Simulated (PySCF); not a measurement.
**C6H8OSi: density, localisation and related maps**

```
atom    x (Å)    y (Å)    z (Å)
   C   1.6895   0.4176   2.0620
   C   1.0116  -0.2269   1.3139
   C   0.2278  -0.9950   0.3781
   C   1.0929  -1.2508  -0.8677
   O   1.9315  -2.0912  -1.0334
  Si   0.1689   0.0952  -1.9031
   C  -0.8997  -0.1814  -0.3218
   C  -1.4296   1.0133   0.4562
   H   2.2681   0.9720   2.7387
   H  -0.1070  -1.9151   0.8656
   H  -0.3943  -0.2885  -3.1925
   H   0.8653   1.3760  -1.9436
   H  -1.7373  -0.8573  -0.5185
   H  -1.8746   0.6949   1.3983
   H  -0.6302   1.7152   0.6808
   H  -2.1906   1.5307  -0.1244
```

Geometry: GFN2-xTB.

Level of theory: PySCF, B3LYP/def2-SVPD, SCF density, gas phase.

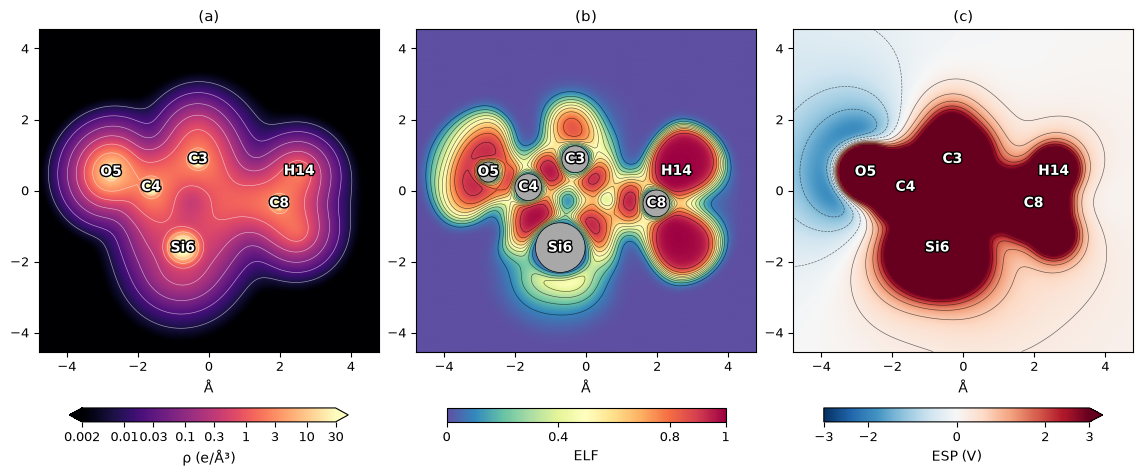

Figure 1. (a) total electron density; (b) electron localisation function; (c) electrostatic potential on the plane of atoms C3, C4 and O5. Grey discs cover the atomic cores in the ELF map.

> What do the fields say about this system?

Atoms in the plane: C, O, Si and H.
C–O (1.20 Å): ρ at the midpoint is about 3.4 e/Å³; the ELF peaks at about 0.85 between the atoms: a short, multiple covalent bond.
C–Si (1.93 Å): ρ is about 0.88 e/Å³ halfway; the ELF peaks at about 0.95 between the atoms, as expected for a covalent bond.
The ELF also peaks beside O5, away from the bonds: lone-pair regions.
In this plane, outside the dense part of the molecule, the potential is most negative (−1.9 V) near O5.

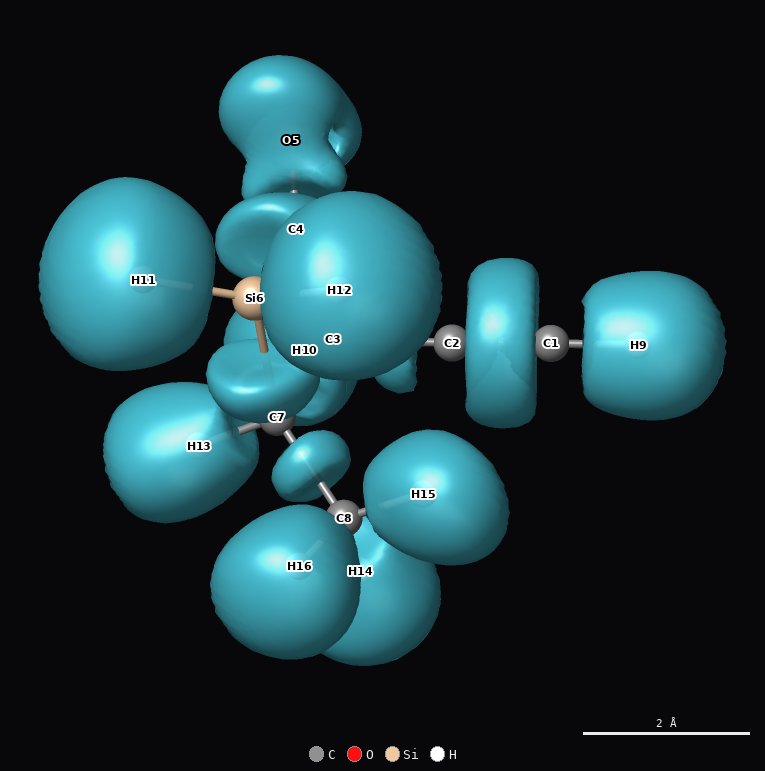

Figure 2. Isosurface of the electron localisation function at 0.75 (cyan), seen at a tilt. Core shells and regions of very low density are left out.

> Describe the localisation domains.

At this value the surface marks out five regions between bonded C–C atoms (shared pairs), two regions between bonded C–Si atoms (shared pairs), eight regions around hydrogen nuclei and one region on O in which the atom's valence shell and bonds are merged.


C–C (1.20 Å): the ELF peaks at about 0.80 between the atoms: a multiple bond.

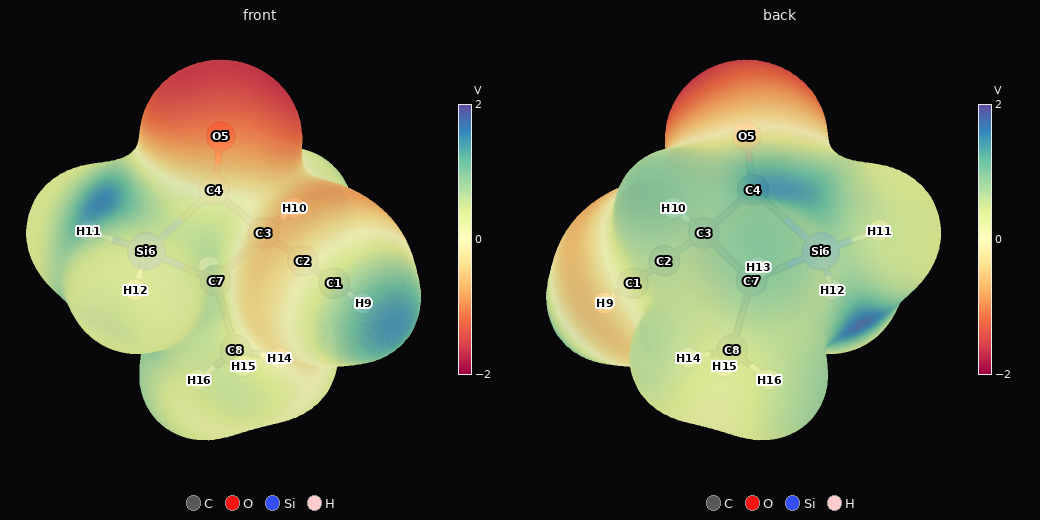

Figure 3. The electrostatic potential painted on the density surface at 0.002 e/bohr³, seen from the front and from behind; red is negative and blue positive.

> Describe the electrostatic potential map.

The most negative region (about −1.6 V) lies over O5, the most positive (about +1.6 V) over Si6 and H9. O5 is a likely acceptor of a hydrogen bond.

> What dipole moment does the calculation give?

Its dipole moment is 3.06 D.

Cost: the TDDFT B3LYP/def2-SVPD run behind this (16 atoms in its input) took 59 s of wall time on one thread of Arm Neoverse V1, with a peak memory of 0.92 GiB. The host was shared with other jobs.
